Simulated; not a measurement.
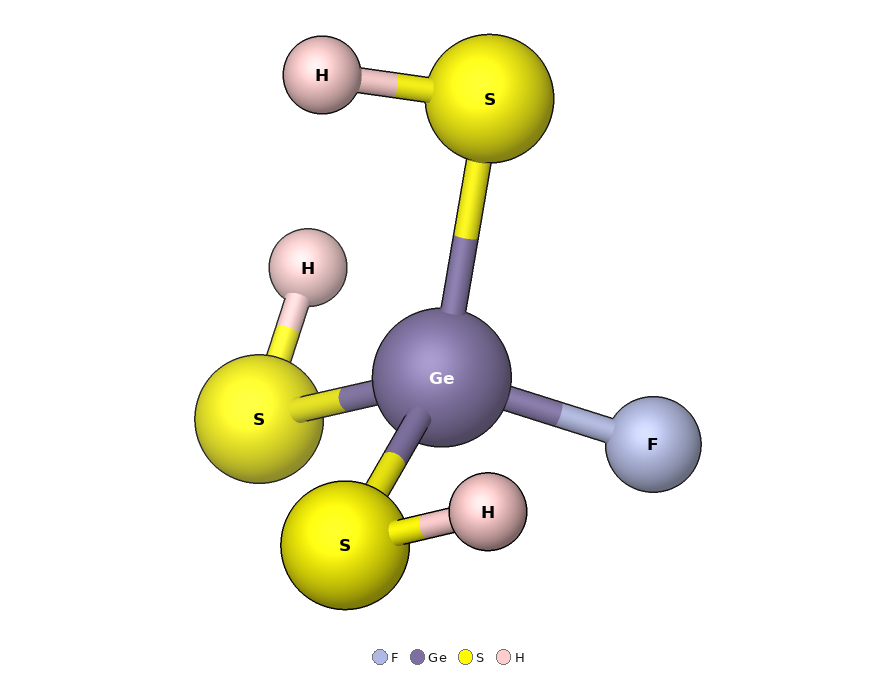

Starting geometry of the run.

The calculation was set up as follows.

```yaml
crystal:
  periodic: [false, false, false]
  atoms:
    - {symbol: F, position_ang: [-1.658862, 0.464966, 1.092679]}
    - {symbol: Ge, position_ang: [-0.187778, 0.216447, 0.206349]}
    - {symbol: S, position_ang: [1.494987, 0.205095, 1.619813]}
    - {symbol: S, position_ang: [0.187710, 1.892943, -1.163990]}
    - {symbol: S, position_ang: [-0.632087, -1.697910, -0.791613]}
    - {symbol: H, position_ang: [0.918775, -0.741887, 2.380923]}
    - {symbol: H, position_ang: [-0.638115, 1.385830, -2.095164]}
    - {symbol: H, position_ang: [0.607569, -1.782685, -1.304796]}
basis:
  gaussian: {orbitals: def2-SVP}
hamiltonian: {xc: {name: BLYP}}
md: {timestep: 2 fs, n_steps: 30, ensemble: nvt_langevin, temperature: 500, initial_velocities: maxwell_boltzmann, friction: 0.01, seed: 516}
```

Command:

```sh
dft run in.yaml --threads 4 --pin off --events-out ev --progress --plain --max-ram 10444MiB
```

Output (its end):

```
mean field -91774.46156971 eV, -3372.6492557224 hartree, gradient 4.1e-5 eV, S^2 0.000000; 1 other end points of the search recorded, 0 dependent functions left out
the calculation of the forces begins
reference -91774.46188527 eV, -3372.6492673191 hartree; 46, 46 occupied and 69, 69 virtual orbitals, 1288 factors
md step    30: t =    60.00 fs  T =   356.4 K  F+E_penalty+E_count = -91774.46156971 eV  E_kin = 0.368531 eV  (29 SCF iters)
Total energy: -91774.46188527 eV, -3372.6492673191 hartree
Atom 0 at    -1.566891     0.747816     1.208185 Å, force    -0.081784    -0.254225    -0.193920 eV/Å
Atom 1 at    -0.207980     0.149264     0.234473 Å, force     0.189553    -0.124033    -0.423101 eV/Å
Atom 2 at     1.597839     0.172757     1.608469 Å, force    -0.219079    -0.196705    -0.238716 eV/Å
Atom 3 at     0.251123     1.816102    -1.278467 Å, force     1.136292    -0.396591     0.663545 eV/Å
Atom 4 at    -0.803492    -1.917105    -0.848222 Å, force    -0.014481     1.585432     0.268994 eV/Å
Atom 5 at     1.380771    -1.132775     1.918213 Å, force     0.119327    -0.156750     0.157871 eV/Å
Atom 6 at    -0.990819     1.788190    -1.704243 Å, force    -1.356019     0.121561    -0.518609 eV/Å
Atom 7 at    -1.414131    -1.073684    -1.774971 Å, force     0.226191    -0.578687     0.283936 eV/Å
Dipole moment:    -0.014752    -0.196364    -0.234382 e Å
```

Self-consistency was reached.

Timing: a run of the calculation behind this (8 atoms in its input) needed 38 s (wall time) on 4 threads of Arm Neoverse V1. The host was shared with other jobs. The program was a development build.
